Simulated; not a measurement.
# RbAl2: one candidate of a structure search, part 2 of 2

Aim: relax a trial structure of RbAl2 and see where it ends.

DFT PBE, scalar-relativistic, plane waves, PAW. The steps go on from the part before.

### Step 5. Relaxation on the finer mesh

The end of the coarse run is made exact in the group found at a tolerance of 0.06 Å and reduced to its primitive cell.

input.yaml

```yaml
crystal:
  lattice:
    - [5.9269348801, 0.0, 0.0]
    - [-2.96346744, 5.1328761727, 0.0]
    - [0.0, 0.0, 2.9068958686]
  atoms:
    - { symbol: Rb, position: [0.0, 0.0, 0.5] }
    - { symbol: Al, position: [0.6666666667, 0.3333333333, 0.5] }
    - { symbol: Al, position: [0.3333333333, 0.6666666667, 0.5] }
basis:
  ecutwfc: 420
kpoints:
  mp_grid: { grid: [12, 12, 16] }
hamiltonian:
  xc: pbe
scf:
  occupations: { method: gaussian, width: 0.1 }
output:
  forces: true
  stress: true
  eigenvalues: true
  write_density: true
  write_potential: true
  elf: true
  volumetric_format: npy
relax:
  adjacent_minimum: "off"
  f_tol: 0.01
  max_steps: 80
  cell: { stress_tol: 0.05 }
```

Launch:

```bash
> dft run input.yaml --threads 1 --pin off --max-ram 2560MiB --backend cpu --events-out ev --progress --plain --runs-dir out
```

Log:

```text
Warning: RAYON_NUM_THREADS=1 ignored (pool sized by the plan → 1); use --threads N
Engine: dft, x86_64-unknown-linux-gnu
Pseudopotentials: kind: paw
Pseudopotential: Rb, paw, valence charge 9, recommended cutoff 420 eV (normal), Rb.paw
Pseudopotential: Al, paw, valence charge 3, recommended cutoff 420 eV (normal), Al.paw
Functional definition: PBE
  parameter kappa = 0.804
  parameter beta = 0.06672455060314922
  exchange = pbe_x(kappa = kappa, mu = beta*pi^2/3)
  correlation = pbe_c(beta = beta)
Crystal: 3 atoms, lattice volume = 88.434 Å³
Basis set: ecut = 420 eV, 1713 PW (Γ), exchange–correlation on 80×80×40 points (8 copies of the dense FFT grid, shifted against one another)
Bands: 12, of which v1, the nominal top of the filled ones, is band 8 counted from 1 (7 counted from 0)
Symmetry: 24 space group operations
Space group: P6/mmm (ITA 191), of the structure as read, at distance tolerance 4.5e-5 Å
k-points: 171 of 2304
Non-local potential: Rb, projectors of the file, l = 0: 3, l = 1: 2, l = 2: 2
Non-local potential: Al, projectors of the file, l = 0: 2, l = 1: 2, l = 2: 1
PAW form: soft (Blöchl's): semilocal exchange-correlation on the pseudo side does not see the compensation charge
PAW one-centre angular grid: Rb, 110 points (default); XC on 64 Gauss nodes
PAW one-centre angular grid: Al, 110 points (default); XC on 64 Gauss nodes
Initial density: superposition of atomic densities (neutral atoms: chi_scale 0, normalization atom), corrected by the library's trained network
Initial wavefunctions: pseudopotential atomic-orbital guess
Functional: x = pbe(κ = 0.804, μ = 0.2195149727645171), c = pbe(β = 0.06672455060314922)
SCF iter   1: F=—  HF=-4340.323903 eV  |F-HF|=—  |Δ(HF+E_count)|=         —  Δρ=1.63e-3  dr2=4.42e-3  ethr=1.77e-3  ⟨swp⟩=7.3  Hψ=15204  notcnv=0
preconditioner: auto → none  [metal: Δε(μ)=0.005 eV  Ē_g=9.419 eV  σ=0.100 eV  W_gap=0.03  n_scr=6 (ndim 8)  ℏωp=13.9 eV  f_vac=0.000  D(μ)=1.13/eV (n_scr^D=6)  sad-step TF]
SCF iter   2: F=—  HF=-4340.323677 eV  |F-HF|=—  |Δ(HF+E_count)|=   2.26e-4  Δρ=1.05e-3  dr2=1.75e-3  ethr=2.95e-5  ⟨swp⟩=2.2  Hψ=4196  notcnv=0
SCF iter   3: F=—  HF=-4340.323681 eV  |F-HF|=—  |Δ(HF+E_count)|=   4.84e-6  Δρ=3.22e-4  dr2=9.63e-5  ethr=1.17e-5  ⟨swp⟩=2.0  Hψ=3120  notcnv=0
SCF iter   4: F=—  HF=-4340.323616 eV  |F-HF|=—  |Δ(HF+E_count)|=   6.52e-5  Δρ=7.18e-5  dr2=2.81e-6  ethr=6.42e-7  ⟨swp⟩=2.3  Hψ=3304  notcnv=0
SCF iter   5: F=—  HF=-4340.323617 eV  |F-HF|=—  |Δ(HF+E_count)|=   7.82e-7  Δρ=1.23e-5  dr2=1.49e-7  ethr=1.87e-8  ⟨swp⟩=2.1  Hψ=3284  notcnv=0
SCF iter   6: F=-4340.323617 eV  HF=-4340.323617 eV  |F-HF|=1.41e-8  |Δ(HF+E_count)|=   3.87e-8  Δρ=5.25e-6  dr2=2.28e-8  ethr=6.67e-10  ⟨swp⟩=10.9  Hψ=16520  notcnv=0
SCF 1 converged in 6 iterations: F = -4340.323617 eV  dr2 = 2.28e-8
relax step   1: F+E_penalty+E_count = -4340.32361693 eV  Δ(F+E_penalty+E_count) = +0.000e0 eV  max|allowed force component| = 6.476e-17 eV/Å  Δτ_max = 0.0000 Å  P = +0.481 GPa  Ω = 88.434 Å³  (6 SCF iters, dr2 threshold 1.00e-7 eV, accepted)
Crystal: 3 atoms, lattice volume = 89.084 Å³
Basis set: ecut = 420 eV, 1689 PW (Γ), exchange–correlation on 80×80×40 points (8 copies of the dense FFT grid, shifted against one another)
Initial density: handed on by an earlier stage of this run
Initial wavefunctions: those handed on with the density
iter 1 solved again at ethr=1.05e-5 eV; its pass at ethr=3.10e-3 eV (dr2=1.58e-3 eV) is discarded
SCF iter   1: F=—  HF=-4340.345226 eV  |F-HF|=—  |Δ(HF+E_count)|=         —  Δρ=1.09e-3  dr2=1.69e-3  ethr=1.05e-5  ⟨swp⟩=2.3  Hψ=16732  notcnv=0
preconditioner: auto → none  [metal: Δε(μ)=0.034 eV  Ē_g=9.547 eV  σ=0.100 eV  W_gap=0.19  n_scr=6 (ndim 8)  ℏωp=14.0 eV  f_vac=0.000  D(μ)=1.56/eV (n_scr^D=6)]
SCF iter   2: F=—  HF=-4340.344734 eV  |F-HF|=—  |Δ(HF+E_count)|=   4.92e-4  Δρ=3.82e-4  dr2=1.97e-4  ethr=1.05e-5  ⟨swp⟩=1.1  Hψ=2136  notcnv=0
SCF iter   3: F=—  HF=-4340.344599 eV  |F-HF|=—  |Δ(HF+E_count)|=   1.35e-4  Δρ=3.72e-5  dr2=1.24e-6  ethr=1.31e-6  ⟨swp⟩=2.2  Hψ=3075  notcnv=0
SCF iter   4: F=-4340.344599 eV  HF=-4340.344599 eV  |F-HF|=3.73e-8  |Δ(HF+E_count)|=   1.12e-7  Δρ=1.33e-5  dr2=1.07e-7  ethr=2.00e-9  ⟨swp⟩=11.3  Hψ=17448  notcnv=0
SCF 2 converged in 4 iterations: F = -4340.344599 eV  dr2 = 1.07e-7
relax step   2: F+E_penalty+E_count = -4340.34459903 eV  Δ(F+E_penalty+E_count) = -2.098e-2 eV  max|allowed force component| = 5.551e-17 eV/Å  Δτ_max = 0.0000 Å  P = +0.145 GPa  Ω = 89.084 Å³  energy of the carried Pulay correction = -7.569e-5 eV  (4 SCF iters, dr2 threshold 3.00e-7 eV, accepted)
Crystal: 3 atoms, lattice volume = 89.193 Å³
Basis set: ecut = 420 eV, 1691 PW (Γ), exchange–correlation on 80×80×40 points (8 copies of the dense FFT grid, shifted against one another)
iter 1 solved again at ethr=5.10e-6 eV; its pass at ethr=3.10e-3 eV (dr2=7.65e-4 eV) is discarded
SCF iter   1: F=—  HF=-4340.349689 eV  |F-HF|=—  |Δ(HF+E_count)|=         —  Δρ=7.40e-4  dr2=8.19e-4  ethr=5.10e-6  ⟨swp⟩=2.3  Hψ=16238  notcnv=0
preconditioner: auto → none  [metal: Δε(μ)=0.022 eV  Ē_g=9.643 eV  σ=0.100 eV  W_gap=0.12  n_scr=6 (ndim 8)  ℏωp=14.1 eV  f_vac=0.000  D(μ)=1.90/eV (n_scr^D=6)]
SCF iter   2: F=—  HF=-4340.349457 eV  |F-HF|=—  |Δ(HF+E_count)|=   2.31e-4  Δρ=2.62e-4  dr2=9.84e-5  ethr=5.10e-6  ⟨swp⟩=1.0  Hψ=2080  notcnv=0
SCF iter   3: F=—  HF=-4340.349324 eV  |F-HF|=—  |Δ(HF+E_count)|=   1.34e-4  Δρ=2.17e-5  dr2=3.38e-7  ethr=6.56e-7  ⟨swp⟩=2.2  Hψ=2992  notcnv=0
SCF iter   4: F=-4340.349324 eV  HF=-4340.349324 eV  |F-HF|=7.73e-9  |Δ(HF+E_count)|=   1.58e-7  Δρ=7.42e-6  dr2=3.56e-8  ethr=2.00e-9  ⟨swp⟩=10.8  Hψ=16587  notcnv=0
SCF 3 converged in 4 iterations: F = -4340.349324 eV  dr2 = 3.56e-8
relax step   3: F+E_penalty+E_count = -4340.34932411 eV  Δ(F+E_penalty+E_count) = -4.725e-3 eV  max|allowed force component| = 1.735e-17 eV/Å  Δτ_max = 0.0000 Å  P = +0.034 GPa  Ω = 89.193 Å³  energy of the carried Pulay correction = -8.628e-5 eV  (4 SCF iters, dr2 threshold 3.00e-7 eV, accepted)
Crystal: 3 atoms, lattice volume = 89.212 Å³
iter 1 solved again at ethr=1.27e-6 eV; its pass at ethr=3.10e-3 eV (dr2=1.91e-4 eV) is discarded
SCF iter   1: F=—  HF=-4340.349936 eV  |F-HF|=—  |Δ(HF+E_count)|=         —  Δρ=3.30e-4  dr2=1.67e-4  ethr=1.27e-6  ⟨swp⟩=3.0  Hψ=15618  notcnv=0
preconditioner: auto → none  [metal: Δε(μ)=0.004 eV  Ē_g=9.710 eV  σ=0.100 eV  W_gap=0.02  n_scr=6 (ndim 8)  ℏωp=14.2 eV  f_vac=0.000  D(μ)=1.96/eV (n_scr^D=6)]
SCF iter   2: F=—  HF=-4340.349890 eV  |F-HF|=—  |Δ(HF+E_count)|=   4.62e-5  Δρ=1.12e-4  dr2=1.87e-5  ethr=1.11e-6  ⟨swp⟩=1.0  Hψ=2084  notcnv=0
SCF iter   3: F=—  HF=-4340.349767 eV  |F-HF|=—  |Δ(HF+E_count)|=   1.23e-4  Δρ=1.28e-5  dr2=1.71e-7  ethr=1.11e-9  ⟨swp⟩=10.1  Hψ=17849  notcnv=0
SCF iter   4: F=-4340.349767 eV  HF=-4340.349767 eV  |F-HF|=4.03e-9  |Δ(HF+E_count)|=   2.25e-9  Δρ=2.73e-6  dr2=4.46e-9  ethr=1.11e-9  ⟨swp⟩=8.2  Hψ=11390  notcnv=0
SCF 4 converged in 4 iterations: F = -4340.349767 eV  dr2 = 4.46e-9
relax step   4: F+E_penalty+E_count = -4340.34976713 eV  Δ(F+E_penalty+E_count) = -4.430e-4 eV  max|allowed force component| = 3.161e-17 eV/Å  Δτ_max = 0.0000 Å  P = -0.006 GPa  Ω = 89.212 Å³  energy of the carried Pulay correction = -8.742e-5 eV  (4 SCF iters, dr2 threshold 1.66e-7 eV, accepted)
Crystal: 3 atoms, lattice volume = 89.179 Å³
iter 1 solved again at ethr=1.37e-9 eV; its pass at ethr=3.10e-3 eV (dr2=2.06e-7 eV) is discarded
SCF iter   1: F=—  HF=-4340.349888 eV  |F-HF|=—  |Δ(HF+E_count)|=         —  Δρ=1.12e-5  dr2=1.64e-7  ethr=1.37e-9  ⟨swp⟩=3.0  Hψ=15766  notcnv=0
preconditioner: auto → none  [metal: Δε(μ)=0.004 eV  Ē_g=9.712 eV  σ=0.100 eV  W_gap=0.02  n_scr=6 (ndim 8)  ℏωp=14.2 eV  f_vac=0.000  D(μ)=1.96/eV (n_scr^D=6)]
SCF iter   2: F=—  HF=-4340.349772 eV  |F-HF|=—  |Δ(HF+E_count)|=   1.16e-4  Δρ=5.87e-6  dr2=3.84e-8  ethr=1.09e-9  ⟨swp⟩=2.0  Hψ=3361  notcnv=0
SCF iter   3: F=—  HF=-4340.349772 eV  |F-HF|=—  |Δ(HF+E_count)|=   5.34e-9  Δρ=1.10e-6  dr2=2.62e-9  ethr=2.56e-10  ⟨swp⟩=2.4  Hψ=2895  notcnv=0
SCF iter   4: F=—  HF=-4340.349772 eV  |F-HF|=—  |Δ(HF+E_count)|=  7.26e-10  Δρ=3.95e-7  dr2=1.86e-10  ethr=1.75e-11  ⟨swp⟩=2.4  Hψ=2750  notcnv=0
SCF iter   5: F=-4340.349772 eV  HF=-4340.349772 eV  |F-HF|=3.64e-12  |Δ(HF+E_count)|=  9.09e-12  Δρ=9.32e-8  dr2=8.43e-12  ethr=1.00e-12  ⟨swp⟩=6.1  Hψ=8875  notcnv=0
SCF 5 converged in 5 iterations: F = -4340.349772 eV  dr2 = 8.43e-12
relax step   5: F+E_penalty+E_count = -4340.34977191 eV  Δ(F+E_penalty+E_count) = -4.779e-6 eV  max|allowed force component| = 2.467e-17 eV/Å  Δτ_max = 0.0000 Å  P = +0.001 GPa  Ω = 89.179 Å³  energy of the carried Pulay correction = -8.340e-5 eV  (5 SCF iters, accepted)
Basis set: ecut = 420 eV, 1691 PW (Γ), exchange–correlation on 80×80×48 points (8 copies of the dense FFT grid, shifted against one another)
Initial wavefunctions: pseudopotential atomic-orbital guess (no wavefunctions were taken with the density)
iter 1 solved again at ethr=3.16e-7 eV; its pass at ethr=3.10e-3 eV (dr2=4.73e-5 eV) is discarded
SCF iter   1: F=—  HF=-4340.350000 eV  |F-HF|=—  |Δ(HF+E_count)|=         —  Δρ=2.38e-5  dr2=5.20e-8  ethr=3.16e-7  ⟨swp⟩=3.4  Hψ=21466  notcnv=0
eigensolver tolerance schedule: the retry pair's looser diagonalisation over-reported the residual by 909.08 of it (diagonalisation noise at 0.10 of the residual, at the tolerance the schedule requests for it); recorded, not acted on — ethr = c·dr2/N_el stays at c = 1.0e-1
SCF iter   2: F=—  HF=-4340.349974 eV  |F-HF|=—  |Δ(HF+E_count)|=   2.67e-5  Δρ=1.19e-5  dr2=1.17e-8  ethr=3.47e-10  ⟨swp⟩=2.8  Hψ=3898  notcnv=0
SCF iter   3: F=—  HF=-4340.349974 eV  |F-HF|=—  |Δ(HF+E_count)|=   2.79e-7  Δρ=1.94e-6  dr2=4.45e-10  ethr=7.83e-11  ⟨swp⟩=2.0  Hψ=3061  notcnv=0
SCF iter   4: F=-4340.349974 eV  HF=-4340.349974 eV  |F-HF|=5.28e-11  |Δ(HF+E_count)|=   7.33e-9  Δρ=2.13e-7  dr2=2.28e-11  ethr=1.00e-12  ⟨swp⟩=5.9  Hψ=13038  notcnv=0
SCF 6 converged in 4 iterations: F = -4340.349974 eV  dr2 = 2.28e-11
relax step   6: F+E_penalty+E_count = -4340.34997399 eV  Δ(F+E_penalty+E_count) = -2.021e-4 eV  max|allowed force component| = 2.467e-17 eV/Å  Δτ_max = 0.0000 Å  P = +0.003 GPa  Ω = 89.179 Å³  stress off target by 1.15e-2 GPa  SCF on the basis re-selected at this cell (its energy is not comparable with the rows above)  (4 SCF iters)
basis re-selected at this cell: Δ(F+E_penalty+E_count) = -2.021e-4 eV, ΔP = +0.002 GPa vs the last step (what re-selecting the basis moved, of the pressure what is left beyond the Pulay correction that the steps carried, after the strain that the cell walked since its last selection, with what the two solves' SCF thresholds leave and, on support functions, any second-order correction that the steps lacked; it is no measure of the basis error at this ecutwfc). The dense FFT grid was sized anew with the basis: this SCF ran on 40×40×24 points, the steps before it on 40×40×20, so part of this shift can come from that change (see relax.cell in the input reference). This SCF's stress stands 1.15e-2 GPa from its target on what of the cell is left free (relax.cell.stress_tol is 5.00e-2 GPa) and its largest allowed force component is 2.47e-17 eV/Å (relax.f_tol is 1.00e-2 eV/Å): within both
SCF converged after 4 iterations
Free energy (F): -4340.349974 eV
Harris-Foulkes:  -4340.349974 eV  (|F-HF|=5.28e-11)
Internal energy: -4340.340166 eV  (E = F + TS)
E sigma→0 (E₀):  -4340.345070 eV
Entropy (-TS):   -0.009808 eV (-3.269 meV/atom)
Fermi energy:    5.216125 eV
--- Per-component energies (eV) ---
  E_band       = -75.026826
  E_kinetic    = 231.343374
  E_local      = -620.753904  (includes V_loc(G=0)·N_el)
  E_nonlocal   = 195.539841
  E_hartree    = 176.309626
  E_xc         = -206.277282
  E_vxc        = -189.826914  (∫ρ·V_xc dr)
  E_paw        = -3552.266071  (= ΣΔE_a)
  E_vpaw       = -43.948443  (= ΣTr[D̂ρ^β])
  E_aug_tail   = -0.000005  (compensation charges beyond the density's cutoff)
  E_ewald      = -564.235745
  E_smearing   = -0.009808  (= −TS)
  E_closure    = 0.000000  (closes the sum)
  Σ components = -4340.349974   (vs F -4340.349974, Δ=0.00e0)
--- Forces (eV/Å), atoms counted from 1 ---
  atom   1  Rb     0.00000000     0.00000000     0.00000000
  atom   2  Al     0.00000000    -0.00000000    -0.00000000
  atom   3  Al    -0.00000000     0.00000000     0.00000000
  max |Σ_I F_I| component: 1.85e-17 eV/Å
--- Stress (GPa, compression-positive) ---
       -0.001524      -0.000000      -0.000000
       -0.000000      -0.001524       0.000000
       -0.000000       0.000000       0.011458
  P = ⅓ Tr σ = 0.0028 GPa (0.028 kbar)
--- Band table (eV; the first three rows and the last of 171) ---
  k-point 0: bands = ["-23.4109", "-7.5338", "-7.5338", "-6.0292", "-1.8943", "1.6174", "3.3324", "3.3324", "6.7718", "6.7718", "8.0533", "10.4917"]
  k-point 1: bands = ["-23.3945", "-7.5161", "-7.5161", "-6.1688", "-1.8286", "1.6803", "3.3895", "3.3895", "6.8046", "6.8046", "8.2934", "10.3374"]
  k-point 2: bands = ["-23.3472", "-7.4651", "-7.4651", "-6.5470", "-1.6344", "1.8688", "3.5601", "3.5601", "6.8985", "6.8985", "8.8620", "9.7329"]
  k-point 170: bands = ["-22.9452", "-8.9261", "-7.0564", "-7.0564", "2.9428", "2.9428", "3.5872", "3.5872", "5.4274", "8.0948", "8.3148", "8.3148"]
--- Relaxed structure (5 steps of the walk, 5 accepted, 1 SCFs on fresh bases) ---
  F+E_penalty+E_count = -4340.34997399 eV   max|allowed force component| = 2.467e-17 eV/Å   (the final SCF, on the basis selected at the relaxed cell)
  cell:  # Å, volume = 89.1792 Å³
    - [5.846217268921368, -2.8474303908258496e-11, 2.505326136656749e-18]
    - [-2.9231086344360238, 5.062972670943423, -1.2526630683178092e-18]
    - [1.2287501623521302e-18, -1.340371581492505e-33, 3.0128898237764283]
  atoms:
    - { symbol: Rb, position: [1.0833355937178202e-34, -1.6676203269682548e-35, 0.5] }
    - { symbol: Al, position: [0.6666666666666667, 0.33333333333333337, 0.5] }
    - { symbol: Al, position: [0.3333333333333333, 0.6666666666666669, 0.5] }
```

Wall time 32 s (1 thread of Intel Xeon 6975P-C (Granite Rapids), shared host); peak memory 0.55 GiB.

The steps of the relaxation:

```csv
step,energy from step 1 (eV/cell),largest force component (eV/Å),pressure (GPa),volume (Å³)
1,0.0000,0.0000,0.48,88.43
2,-0.0210,0.0000,0.14,89.08
3,-0.0257,0.0000,0.03,89.19
4,-0.0261,0.0000,-0.01,89.21
5,-0.0262,0.0000,0.00,89.18
6,-0.0264,0.0000,0.00,89.18
```

Step 1 is the start. Step 6 repeats the geometry before it on a plane-wave basis chosen anew for that cell, so its energy need not be comparable with the rows above.

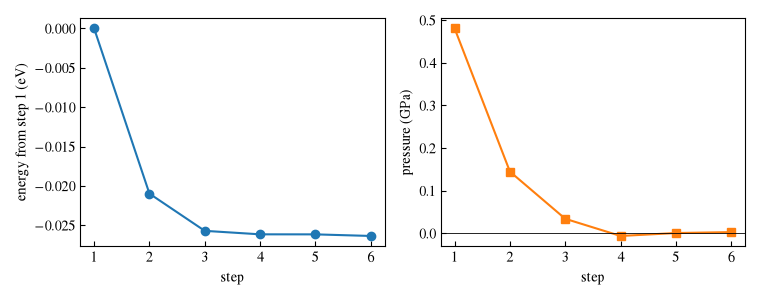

Energy and pressure along the relaxation.

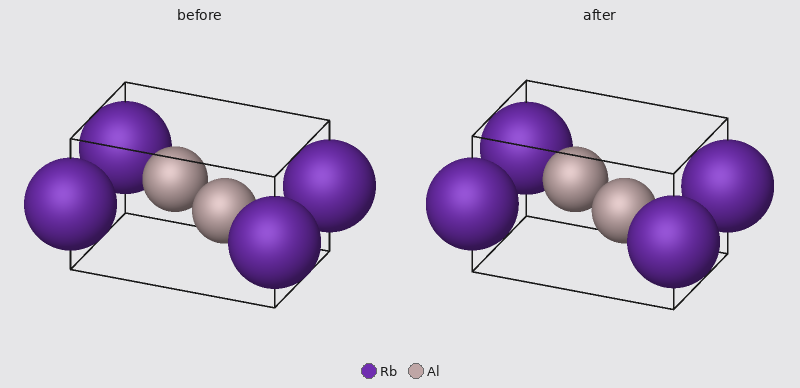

The structure before (left) and after (right) the relaxation, drawn at the same scale.

|  | before | after | change |
| --- | --- | --- | --- |
| a (Å) | 5.927 | 5.846 | -1.4 % |
| b (Å) | 5.927 | 5.846 | -1.4 % |
| c (Å) | 2.907 | 3.013 | +3.6 % |
| volume (Å³/atom) | 29.48 | 29.73 | +0.8 % |
| shortest distance (Å) | 2.907 | 3.013 | +3.6 % |
| space group (0.01 Å) | P6/mmm | P6/mmm | same |

Forces and stress were held to the start's 24 operations: a distortion of lower symmetry was not tested.

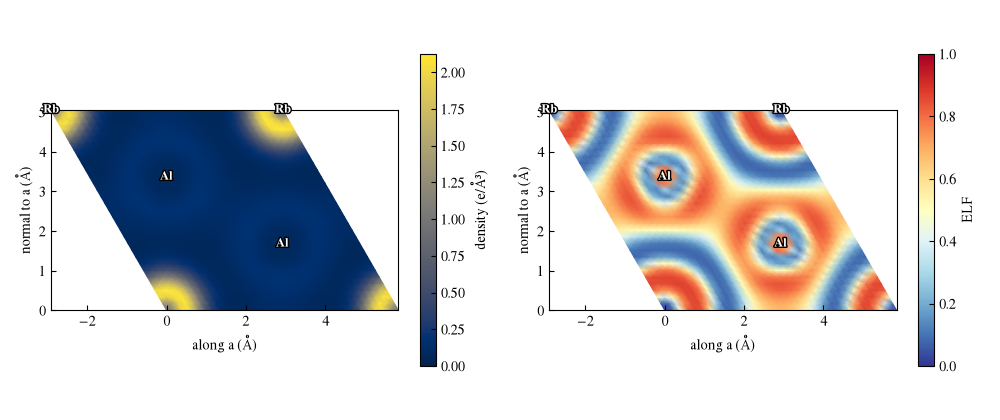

Density (left) and ELF (right) in a lattice plane of the grid's cell (edges 5.85 and 5.85 Å, at 0.500 of the third edge), which holds Rb and Al. Only atoms in the plane are labelled. Both are smooth fields of the valence electrons: close to the nuclei they are not physical.

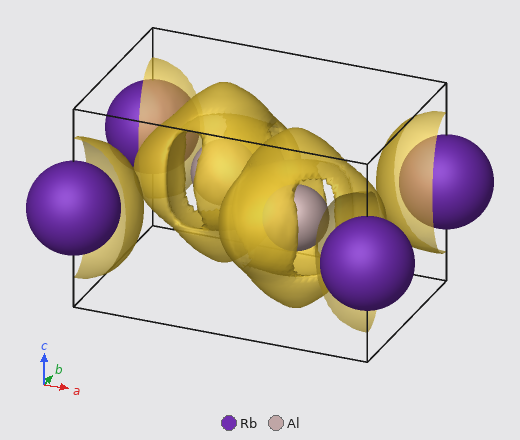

Surface of ELF = 0.75, drawn in one cell.

Outside the cores ELF peaks at 0.85 beside Al, off the lines to its neighbours, 1.0 Å from Al; 0.81 in the shell around Al, 0.9 Å from Al.

### Step 6. Summary of results

What follows sums up all 2 parts. Changes of volume or cell count from the first structure of part 1.

| quantity | value |
| --- | --- |
| symmetry at the end (tolerance 0.05 Å) | space group P6/mmm (No. 191) |
| conventional cell | a = 5.846 Å, b = 5.846 Å, c = 3.013 Å, α = 90.00°, β = 90.00°, γ = 120.00° |
| volume | 29.73 Å³/atom |
| energy over the elements | +0.67 eV/atom |
| gap on the mesh | none (metal) |

**Reading.** The space group P6/mmm (No. 191) is kept, and the volume per atom grows by 24.0 % from the first guess. With a positive formation energy it can't be a ground state. No finished test with a distortion of lower symmetry is shown, so the end may be a saddle point.
